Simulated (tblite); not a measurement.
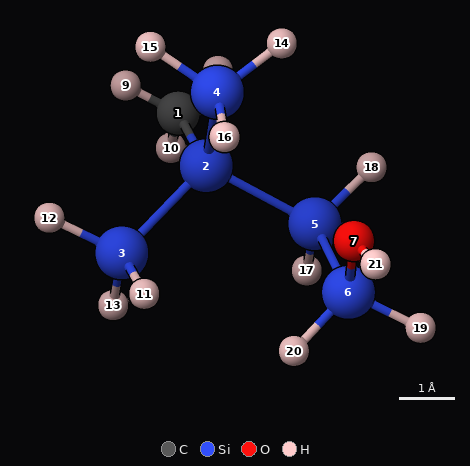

**Figure 1.** The starting structure (ball-and-stick view, seen at a tilt; atoms are numbered from 1 in the order of the input). Bond lengths as drawn: C–H 1.09 to 1.10 Å, C–Si 1.83 Å, H–O 0.97 Å, H–Si 1.47 to 1.50 Å, O–Si 1.66 Å and Si–Si 2.28 to 2.29 Å.

**Geometry relaxation, with input and output: CH$_{14}$OSi$_{5}$ (part 1 of 3)**

CH$_{14}$OSi$_{5}$, computed with GFN2-xTB geometry optimisation, gas phase (tblite 0.8.0).

It belongs to a series of runs on one base structure; here: constitutional isomer.

Input file:
```
{"job": {"kind": "relax", "xc": "GFN2-xTB", "basis": "xTB"}, "charge": 0, "multiplicity": 1}
C     -2.281100    -0.533900    -1.460700
Si    -0.868000     0.034900    -0.449500
Si    -1.555100     0.776700     1.594400
Si     0.208100     1.777100    -1.448200
Si     0.599400    -1.684900    -0.106100
Si     2.340600    -0.993200     1.211500
O      3.114400     0.319700     0.541800
H     -1.960900    -0.878300    -2.441200
H     -3.006600     0.272800    -1.622700
H     -2.832700    -1.356800    -0.976700
H     -0.413500     1.258100     2.389000
H     -2.540400     1.886000     1.423100
H     -2.229500    -0.324300     2.339700
H      0.923000     1.301300    -2.660000
H     -0.794800     2.796900    -1.846900
H      1.164300     2.418000    -0.498700
H     -0.121000    -2.814900     0.528400
H      1.088500    -2.169200    -1.435700
H      3.352200    -2.061500     1.399100
H      1.853700    -0.589400     2.556400
H      3.950500     0.581700     0.962700
```

The first line tells a small driver script what to run in tblite; the rest is the geometry in Å.

Run on 1 CPU thread, shared host.

Run as:
```bash
OMP_NUM_THREADS=1 python <driver script> task.json out
```

Log:
```
step      E/eV     max force
  0    -597.91225    2.161
  1    -598.03109    0.622
  2    -598.07685    0.331
  3    -598.10110    0.330
  4    -598.12440    0.339
  5    -598.16025    0.436
  6    -598.20180    0.483
  7    -598.24192    0.530
  8    -598.26602    0.329
  9    -598.27810    0.221
 10    -598.28498    0.184
 11    -598.28965    0.162
 12    -598.29291    0.140
 13    -598.29601    0.123
 14    -598.29940    0.174
 15    -598.30295    0.162
 16    -598.30610    0.149
 17    -598.30840    0.125
 18    -598.31001    0.109
 19    -598.31140    0.092
 20    -598.31286    0.133
 21    -598.31463    0.134
 22    -598.31670    0.093
 23    -598.31865    0.095
 24    -598.31997    0.072
 25    -598.32073    0.082
 26    -598.32142    0.080
 27    -598.32233    0.074
 28    -598.32331    0.082
 29    -598.32414    0.088
 30    -598.32482    0.079
 31    -598.32554    0.066
 32    -598.32642    0.074
 33    -598.32731    0.082
 34    -598.32799    0.068
 35    -598.32844    0.050
 36    -598.32880    0.060
 37    -598.32917    0.058
 38    -598.32949    0.063
 39    -598.32975    0.046
 40    -598.33000    0.040
 41    -598.33031    0.046
 42    -598.33072    0.071
 43    -598.33116    0.079
 44    -598.33154    0.058
 45    -598.33183    0.036
 46    -598.33208    0.039
 47    -598.33233    0.048
 48    -598.33253    0.041
 49    -598.33270    0.031
 50    -598.33290    0.035
 51    -598.33318    0.048
 52    -598.33357    0.064
 53    -598.33395    0.058
 54    -598.33425    0.034
 55    -598.33451    0.051
 56    -598.33490    0.070
 57    -598.33555    0.077
 58    -598.33637    0.071
 59    -598.33702    0.049
 60    -598.33737    0.040
 61    -598.33760    0.045
 62    -598.33797    0.052
 63    -598.33858    0.068
 64    -598.33931    0.082
 65    -598.33990    0.057
 66    -598.34033    0.053
 67    -598.34073    0.067
 68    -598.34125    0.063
 69    -598.34211    0.060
 70    -598.34265    0.057
 71    -598.34336    0.062
 72    -598.34426    0.085
 73    -598.34560    0.089
 74    -598.34690    0.055
 75    -598.34763    0.056
 76    -598.34807    0.057
 77    -598.34853    0.075
 78    -598.33589    0.435
 79    -598.34921    0.052
 80    -598.34959    0.049
 81    -598.35152    0.120
 82    -598.35219    0.103
 83    -598.35363    0.053
 84    -598.35398    0.054
 85    -598.35441    0.050
 86    -598.35477    0.055
 87    -598.35540    0.062
 88    -598.35598    0.053
 89    -598.35638    0.043
 90    -598.35655    0.050
 91    -598.35663    0.077
 92    -598.35691    0.044
 93    -598.35736    0.046
 94    -598.35792    0.081
 95    -598.35865    0.078
 96    -598.35929    0.095
 97    -598.35986    0.053
 98    -598.36026    0.049
 99    -598.36046    0.047
100    -598.36079    0.038
101    -598.36107    0.050
102    -598.36174    0.066
103    -598.36231    0.060
104    -598.36321    0.052
105    -598.36385    0.042
106    -598.36424    0.048
107    -598.36449    0.035
108    -598.36479    0.053
109    -598.36520    0.059
110    -598.36578    0.040
111    -598.36641    0.075
112    -598.36669    0.050
113    -598.36705    0.029
114    -598.36742    0.039
115    -598.36769    0.032
116    -598.36787    0.051
117    -598.36806    0.035
118    -598.36837    0.028
119    -598.36860    0.026
120    -598.36877    0.025
121    -598.36888    0.021
122    -598.36898    0.023
123    -598.36908    0.025
124    -598.36920    0.026
125    -598.36930    0.021
126    -598.36937    0.018
127    -598.36942    0.014
128    -598.36946    0.012
129    -598.36949    0.012
130    -598.36953    0.012
131    -598.36957    0.015
132    -598.36963    0.018
133    -598.36970    0.020
134    -598.36979    0.023
135    -598.36991    0.023
136    -598.37005    0.025
137    -598.37016    0.025
138    -598.37024    0.022
139    -598.37032    0.017
140    -598.37042    0.018
141    -598.37054    0.025
142    -598.37066    0.025
143    -598.37073    0.022
144    -598.37077    0.015
145    -598.37080    0.011
146    -598.37084    0.011
147    -598.37086    0.011
148    -598.37089    0.013
149    -598.37092    0.015
150    -598.37096    0.013
151    -598.37101    0.013
152    -598.37106    0.014
153    -598.37111    0.018
154    -598.37115    0.017
155    -598.37120    0.015
156    -598.37125    0.015
157    -598.37131    0.016
158    -598.37136    0.018
159    -598.37141    0.021
160    -598.37148    0.018
161    -598.37155    0.018
162    -598.37162    0.017
163    -598.37168    0.016
164    -598.37175    0.019
165    -598.37184    0.026
166    -598.37196    0.033
167    -598.37210    0.035
168    -598.37224    0.028
169    -598.37236    0.021
170    -598.37248    0.021
171    -598.37261    0.028
172    -598.37272    0.027
173    -598.37280    0.018
174    -598.37287    0.016
175    -598.37295    0.015
176    -598.37302    0.019
177    -598.37306    0.016
178    -598.37309    0.011
179    -598.37311    0.010
180    -598.37313    0.010
181    -598.37315    0.008
```

Trajectory as extended XYZ (Å, eV, eV/Å), 23 of the 182 frames kept, from step=0 to step=181:
```
21
Properties=species:S:1:pos:R:3:forces:R:3 step=0 energy=-597.91225
C    -2.2811   -0.5339   -1.4607   -1.8920  -0.5900  -0.8610
Si   -0.8680    0.0349   -0.4495    1.2690   0.4400   0.9110
Si   -1.5551    0.7767    1.5944   -0.7190   0.1530   0.5570
Si    0.2081    1.7771   -1.4482    0.3900   0.6180  -0.3740
Si    0.5994   -1.6849   -0.1061    0.3720  -0.3950  -0.3950
Si    2.3406   -0.9932    1.2115    0.4090   0.1650   0.1190
O     3.1144    0.3197    0.5418    0.2350  -0.5400   0.6660
H    -1.9609   -0.8783   -2.4412   -0.0980  -0.0650  -0.0030
H    -3.0066    0.2728   -1.6227    0.1000  -0.2230  -0.0360
H    -2.8327   -1.3568   -0.9767    0.2140   0.2810  -0.2750
H    -0.4135    1.2581    2.3890   -0.2320  -0.0240  -0.0230
H    -2.5404    1.8860    1.4231    0.2860  -0.3020   0.2680
H    -2.2295   -0.3243    2.3397    0.1560   0.4170  -0.0350
H     0.9230    1.3013   -2.6600   -0.0960   0.3170   0.2450
H    -0.7948    2.7969   -1.8469    0.3490  -0.0760  -0.0260
H     1.1643    2.4180   -0.4987   -0.3120  -0.1720  -0.4420
H    -0.1210   -2.8149    0.5284    0.2470   0.0100  -0.1180
H     1.0885   -2.1692   -1.4357   -0.1190  -0.0890   0.3800
H     3.3522   -2.0615    1.3991   -0.0750   0.2560   0.0800
H     1.8537   -0.5894    2.5564    0.2200  -0.0790  -0.2100
H     3.9505    0.5817    0.9627   -0.7020  -0.1030  -0.4280
21
Properties=species:S:1:pos:R:3:forces:R:3 step=8 energy=-598.26602
C    -2.3337   -0.5319   -1.4903   -0.2450  -0.1530  -0.1570
Si   -0.8393    0.0575   -0.4269   -0.0880  -0.0680  -0.0950
Si   -1.6317    0.7822    1.6453   -0.1080   0.0230   0.0560
Si    0.2103    1.8272   -1.5108    0.0870   0.1210  -0.0580
Si    0.6870   -1.7064   -0.1355   -0.2070  -0.0140  -0.1670
Si    2.3775   -1.0894    1.2710    0.2040   0.1470  -0.0140
O     3.0683    0.2101    0.5607   -0.0070   0.0450  -0.1930
H    -2.0343   -0.9043   -2.4665    0.1990   0.0970  -0.0310
H    -3.0767    0.2440   -1.6747    0.1450   0.0560   0.1080
H    -2.8655   -1.3616   -1.0306    0.0480   0.0280   0.1960
H    -0.5058    1.2769    2.4412    0.0220   0.0020   0.0290
H    -2.5707    1.9126    1.5623    0.0050  -0.1110   0.0360
H    -2.2720   -0.2637    2.4585   -0.0050   0.0970  -0.0510
H     0.9749    1.4324   -2.7003   -0.0540   0.0380  -0.0050
H    -0.7110    2.8935   -1.9247    0.0390  -0.0130  -0.0440
H     1.1718    2.4585   -0.6017   -0.0320   0.0000  -0.0250
H     0.0035   -2.8552    0.4822   -0.0250  -0.0770   0.0610
H     1.1110   -2.2962   -1.4232    0.0730   0.0760   0.0690
H     3.4406   -2.0653    1.4920    0.1030  -0.1350   0.1270
H     1.9191   -0.6164    2.5780   -0.0330  -0.1100   0.1660
H     3.8677    0.6123    0.8933   -0.1190  -0.0500  -0.0080
21
Properties=species:S:1:pos:R:3:forces:R:3 step=16 energy=-598.30610
C    -2.3405   -0.5416   -1.4959    0.0190   0.0380   0.0220
Si   -0.8493    0.0711   -0.4404    0.0880  -0.0830   0.0430
Si   -1.6420    0.7852    1.6466   -0.0680   0.0140   0.0320
Si    0.2133    1.8470   -1.5313    0.0190   0.0340  -0.0230
Si    0.6786   -1.7093   -0.1246   -0.1170   0.0130  -0.0920
Si    2.3950   -1.1125    1.2683    0.0490  -0.0040   0.0450
O     3.0487    0.1761    0.5043   -0.0260  -0.0190  -0.0060
H    -2.0128   -0.8924   -2.4725   -0.0280  -0.0050   0.0720
H    -3.0641    0.2537   -1.6618    0.0200  -0.0250   0.0020
H    -2.8641   -1.3608   -1.0063    0.0660   0.0450  -0.0480
H    -0.5201    1.2755    2.4521    0.0290   0.0050  -0.0040
H    -2.6010    1.8952    1.5979   -0.0050   0.0010  -0.0310
H    -2.2983   -0.2362    2.4710    0.0070  -0.0280  -0.0400
H     0.9693    1.4672   -2.7288   -0.0110  -0.0190  -0.0070
H    -0.6893    2.9196   -1.9659   -0.0180   0.0040  -0.0060
H     1.1710    2.4751   -0.6174   -0.0210  -0.0050  -0.0110
H     0.0195   -2.8797    0.4897   -0.0260   0.0040   0.0060
H     1.1514   -2.2834   -1.4022    0.0110   0.0570   0.0400
H     3.4660   -2.0712    1.5515    0.0820  -0.0700  -0.0180
H     1.9491   -0.6828    2.5992   -0.0260   0.0280   0.0640
H     3.8108    0.6212    0.8660   -0.0440   0.0150  -0.0410
21
Properties=species:S:1:pos:R:3:forces:R:3 step=25 energy=-598.32073
C    -2.3142   -0.5245   -1.4792    0.0290  -0.0010   0.0170
Si   -0.8257    0.0875   -0.4227    0.0410  -0.0710  -0.0090
Si   -1.6576    0.7918    1.6504    0.0000  -0.0030  -0.0120
Si    0.2097    1.8574   -1.5492    0.0120   0.0140   0.0020
Si    0.6746   -1.7127   -0.0992   -0.0280   0.0160  -0.0230
Si    2.4083   -1.1564    1.2969   -0.0130   0.0080   0.0020
O     3.0061    0.1292    0.4846   -0.0300   0.0220  -0.0040
H    -1.9921   -0.8833   -2.4527    0.0120   0.0200   0.0010
H    -3.0415    0.2662   -1.6447    0.0050  -0.0170   0.0000
H    -2.8277   -1.3469   -0.9895   -0.0110   0.0090   0.0110
H    -0.5251    1.2752    2.4488   -0.0460   0.0130   0.0260
H    -2.6265    1.8931    1.5852    0.0220  -0.0150   0.0090
H    -2.3109   -0.2552    2.4459    0.0160   0.0190  -0.0180
H     0.9559    1.4659   -2.7501   -0.0060  -0.0020   0.0190
H    -0.6958    2.9275   -1.9892   -0.0040  -0.0210   0.0070
H     1.1620    2.4894   -0.6324    0.0060   0.0170  -0.0360
H    -0.0061   -2.8870    0.4875   -0.0070   0.0130  -0.0440
H     1.1813   -2.2358   -1.3846   -0.0340  -0.0060   0.0280
H     3.5084   -2.0965    1.5541   -0.0080   0.0040   0.0030
H     1.9670   -0.7078    2.6269    0.0460  -0.0140   0.0190
H     3.7409    0.6400    0.8126   -0.0010  -0.0060   0.0010
21
Properties=species:S:1:pos:R:3:forces:R:3 step=33 energy=-598.32731
C    -2.2923   -0.5186   -1.4663    0.0060  -0.0050  -0.0030
Si   -0.7980    0.0912   -0.4145   -0.0560  -0.0500  -0.0320
Si   -1.6550    0.7929    1.6417   -0.0370   0.0170   0.0440
Si    0.2124    1.8605   -1.5519    0.0340   0.0310  -0.0130
Si    0.6739   -1.7179   -0.0861   -0.0110  -0.0030  -0.0460
Si    2.4070   -1.1700    1.3137    0.0150   0.0160   0.0250
O     2.9577    0.1270    0.4827   -0.0020  -0.0160   0.0400
H    -1.9707   -0.8754   -2.4416   -0.0070   0.0180   0.0210
H    -3.0204    0.2730   -1.6302    0.0300  -0.0300   0.0030
H    -2.8086   -1.3413   -0.9773    0.0210   0.0300  -0.0040
H    -0.5609    1.2906    2.4772    0.0370   0.0180   0.0440
H    -2.6277    1.8883    1.5752   -0.0180  -0.0010  -0.0160
H    -2.3095   -0.2638    2.4203   -0.0090  -0.0060  -0.0030
H     0.9496    1.4574   -2.7523    0.0060  -0.0050  -0.0190
H    -0.7125    2.9116   -1.9931   -0.0120  -0.0060  -0.0040
H     1.1727    2.5203   -0.6656    0.0120   0.0200  -0.0050
H    -0.0376   -2.8909    0.4547   -0.0110  -0.0270   0.0260
H     1.1743   -2.2275   -1.3782    0.0080  -0.0060   0.0090
H     3.5204   -2.1044    1.5442   -0.0170   0.0300  -0.0290
H     2.0147   -0.7278    2.6634    0.0150  -0.0240  -0.0350
H     3.7015    0.6416    0.7835   -0.0030   0.0000  -0.0020
21
Properties=species:S:1:pos:R:3:forces:R:3 step=41 energy=-598.33031
C    -2.2801   -0.5168   -1.4622    0.0140   0.0220   0.0150
Si   -0.7893    0.0966   -0.4061   -0.0320  -0.0120  -0.0220
Si   -1.6544    0.8013    1.6535   -0.0220  -0.0050  -0.0040
Si    0.2227    1.8638   -1.5557    0.0100   0.0120  -0.0070
Si    0.6656   -1.7270   -0.0862    0.0120   0.0140  -0.0080
Si    2.3989   -1.1778    1.3156    0.0370   0.0220   0.0170
O     2.9316    0.1317    0.4927   -0.0150   0.0080  -0.0050
H    -1.9599   -0.8705   -2.4392    0.0000   0.0000   0.0400
H    -3.0078    0.2741   -1.6256    0.0060  -0.0060   0.0020
H    -2.7962   -1.3375   -0.9700    0.0220   0.0150  -0.0230
H    -0.5743    1.3032    2.5096   -0.0150  -0.0010   0.0010
H    -2.6399    1.8858    1.5638    0.0130  -0.0140   0.0040
H    -2.3158   -0.2686    2.4107    0.0060   0.0190   0.0010
H     0.9503    1.4547   -2.7618   -0.0040   0.0040   0.0090
H    -0.7234    2.8975   -1.9978    0.0090  -0.0120  -0.0020
H     1.1857    2.5482   -0.6889   -0.0110  -0.0070  -0.0170
H    -0.0501   -2.9007    0.4501    0.0010  -0.0130   0.0180
H     1.1780   -2.2346   -1.3750   -0.0040  -0.0050   0.0160
H     3.5256   -2.0996    1.5202    0.0030  -0.0070  -0.0270
H     2.0386   -0.7498    2.6775   -0.0210  -0.0230  -0.0230
H     3.6852    0.6430    0.7743   -0.0090  -0.0130   0.0160
```

Timing: the GFN2-xTB geometry optimisation behind this (21 atoms in its input) needed 8.3 s on one thread of Intel Xeon at 2.5 GHz, with a peak memory of 0.18 GiB. The machine was shared with other jobs.
